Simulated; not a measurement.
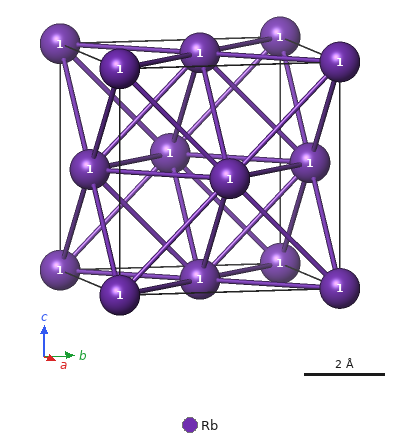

**Figure 1.** The structure as given in the input (ball-and-stick view of the cell 4 times as large as that of the calculation, set on its symmetry axes, seen slightly off an axis; atoms are numbered from 1 in the order of the input). An atom can appear more than once, as a periodic image. Near neighbours in the periodic cell (some may lie outside the picture): Rb has 12 Rb at 4.05 Å.

Single-point calculation of Rb

The run: single-point calculation of Rb (Fm-3m, 1 atom in the cell). Method and program: DFT, LDA, PAW with the program's default frozen-core files, scalar-relativistic, no spin polarisation.

Its volume is 0.61 times that of the source entry. It belongs to a series of runs on one base structure; here: volume scaled by 0.606, to set the pressure. Figures and captions count atoms from 1; the log counts them from 0 in places.

## What the program printed
```
Engine: dft, aarch64-unknown-linux-gnu
Pseudopotentials: kind: paw
Pseudopotential: Rb, paw, valence charge 9, recommended cutoff 420 eV (normal), Rb.paw
Functional definition: SPW92
  exchange = slater_x
  correlation = pw_c
Crystal: 1 atoms, lattice volume = 46.972 Å³
Basis set: ecut = 420 eV, 941 PW (Γ)
Bands: 9, of which v1, the nominal top of the filled ones, is band 5 counted from 1 (4 counted from 0)
Symmetry: 48 space group operations
Space group: Fm-3m (ITA 225), of the structure as read, at distance tolerance 3.6e-5 Å
k-points: 72 of 1728
Non-local potential: Rb, projectors of the file, l = 0: 3, l = 1: 2, l = 2: 2
PAW form: soft (Blöchl's): semilocal exchange-correlation on the pseudo side does not see the compensation charge
PAW frozen core: Rb, regenerated for the run's functional, and the local potential with it (the file was generated under x = pbe(κ = 0.804, μ = 0.2195149727645171), c = pbe(β = 0.06672455060314922))
PAW one-centre angular grid: Rb, 110 points (default); XC on 64 Gauss nodes
Initial density: superposition of atomic densities (neutral atoms: chi_scale 0, normalization atom), corrected by the library's trained network
Initial wavefunctions: pseudopotential atomic-orbital guess
Functional: x = slater, c = lda
SCF iter   1: F=—  HF=-3170.478863 eV  |F-HF|=—  |Δ(HF+E_count)|=         —  Δρ=3.71e-3  dr2=2.51e-3  ethr=1.77e-3  ⟨swp⟩=6.0  Hψ=5447  notcnv=0
preconditioner: auto → none  [metal: Δε(μ)=0.035 eV  Ē_g=14.654 eV  σ=0.080 eV  W_gap=0.11  n_scr=8 (ndim 8)  ℏωp=14.3 eV  f_vac=0.000  D(μ)=1.21/eV (n_scr^D=8)  sad-step TF]
SCF iter   2: F=—  HF=-3170.478509 eV  |F-HF|=—  |Δ(HF+E_count)|=   3.54e-4  Δρ=1.92e-3  dr2=7.42e-4  ethr=2.78e-5  ⟨swp⟩=2.1  Hψ=1466  notcnv=0
SCF iter   3: F=—  HF=-3170.478373 eV  |F-HF|=—  |Δ(HF+E_count)|=   1.37e-4  Δρ=2.47e-4  dr2=2.13e-5  ethr=8.25e-6  ⟨swp⟩=1.1  Hψ=655  notcnv=0
SCF iter   4: F=—  HF=-3170.478363 eV  |F-HF|=—  |Δ(HF+E_count)|=   9.72e-6  Δρ=2.65e-5  dr2=3.18e-7  ethr=2.36e-7  ⟨swp⟩=2.0  Hψ=974  notcnv=0
iter 5 did not close the SCF: its close was put off for the readings that it lacked (scf_convergence_deferred on its scf_iter line)
SCF iter   5: F=-3170.478363 eV  HF=-3170.478363 eV  |F-HF|=5.76e-9  |Δ(HF+E_count)|=   2.82e-7  Δρ=7.63e-6  dr2=2.45e-8  ethr=3.53e-9  ⟨swp⟩=2.0  Hψ=759  notcnv=0
SCF iter   6: F=-3170.478363 eV  HF=-3170.478363 eV  |F-HF|=1.56e-10  |Δ(HF+E_count)|=   1.54e-9  Δρ=1.50e-6  dr2=5.46e-10  ethr=2.72e-10  ⟨swp⟩=2.6  Hψ=2636  notcnv=0
SCF 1 converged in 6 iterations: F = -3170.478363 eV  dr2 = 5.46e-10
  greatest PAW one-centre occupation: 0.977 electrons in one spin orbital (limit 2), on the Rb atom at site 0 (counted from 0), in its partial waves of l = 0
```

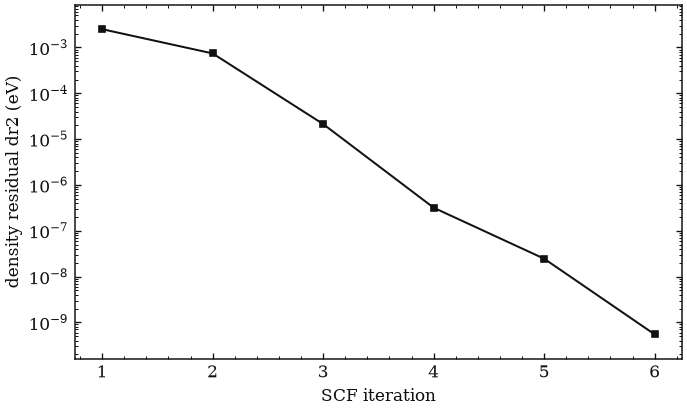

**Figure 2.** Convergence of the self-consistent field: density residual dr2 against the SCF iteration. The residual falls at every step.

```
SCF converged after 6 iterations
Free energy (F): -3170.478363 eV
Harris-Foulkes:  -3170.478363 eV  (|F-HF|=1.56e-10)
Internal energy: -3170.454095 eV  (E = F + TS)
E sigma→0 (E₀):  -3170.466229 eV
Entropy (-TS):   -0.024268 eV (-24.268 meV/atom)
Fermi energy:    5.572962 eV
--- Per-component energies (eV) ---
  E_band       = -85.717461
  E_kinetic    = 192.918728
  E_local      = -564.629586  (includes V_loc(G=0)·N_el)
  E_nonlocal   = 178.703366
  E_hartree    = 141.610523
  E_xc         = -128.719442
  E_vxc        = -135.928773  (∫ρ·V_xc dr)
  E_paw        = -2523.769244  (= ΣΔE_a)
  E_vpaw       = -40.002522  (= ΣTr[D̂ρ^β])
  E_aug_tail   = -0.000002  (compensation charges beyond the density's cutoff)
  E_ewald      = -466.839699
  E_core_change = 0.271259  (= ΣΔE_core)
  E_smearing   = -0.024268  (= −TS)
  E_closure    = 0.000000  (closes the sum)
  Σ components = -3170.478363   (vs F -3170.478363, Δ=0.00e0)
--- Forces (eV/Å), atoms counted from 1 ---
  atom   1  Rb    -0.00000000    -0.00000000    -0.00000000
  max |Σ_I F_I| component: 4.93e-32 eV/Å
--- Stress (GPa, compression-positive) ---
        4.248284      -0.000000       0.000000
       -0.000000       4.248284       0.000000
        0.000000      -0.000000       4.248284
  P = ⅓ Tr σ = 4.2483 GPa (42.483 kbar)
--- Band table (eV; the first three rows and the last of 72) ---
  k-point 0: bands = ["-23.2574", "-7.0271", "-7.0271", "-7.0271", "2.6755", "9.5221", "9.5221", "9.5221", "11.7425"]
  k-point 1: bands = ["-23.2525", "-7.0845", "-7.0334", "-7.0334", "2.8323", "9.2370", "9.5933", "9.5933", "11.5792"]
  k-point 2: bands = ["-23.2390", "-7.2363", "-7.0505", "-7.0505", "3.2710", "8.6514", "9.7229", "9.7229", "11.3477"]
  k-point 71: bands = ["-23.1589", "-7.5181", "-7.5181", "-7.3064", "6.3966", "7.5896", "7.5896", "9.4191", "13.6409"]
```

This output came from the following input.

## Input
```yaml
crystal:
  lattice:
    - [0.0, 2.8637514547, 2.8637514547]
    - [2.8637514547, 0.0, 2.8637514547]
    - [2.8637514547, 2.8637514547, 0.0]
  atoms:
    - { symbol: Rb, position: [0.0, 0.0, 0.0] }
kpoints:
  mp_grid: { grid: [12, 12, 12] }
scf:
  occupations: { method: fermi_dirac, width: 0.08 }
hamiltonian:
  xc: lda
  pseudopotentials: { kind: paw }
output:
  forces: true
  stress: true
  eigenvalues: true
```

Launch command:
```bash
dft run input.yaml --threads 1 --pin off --max-ram 3584MiB --backend cpu --events-out ev --progress --plain --runs-dir out
```

## Results in brief

```tsv
quantity	value
outcome	converged
space group (tolerance 0.01 Å)	Fm-3m (225)
electrons treated	9
free energy	−3170.4784 eV
Fermi energy	5.573 eV
pressure	4.25 GPa
largest force (length of the vector)	under 0.001 eV/Å
hardware	1 thread of Arm Neoverse V2, 112 GiB of memory available, shared host
wall time	1.5 s
peak memory	0.28 GiB
```
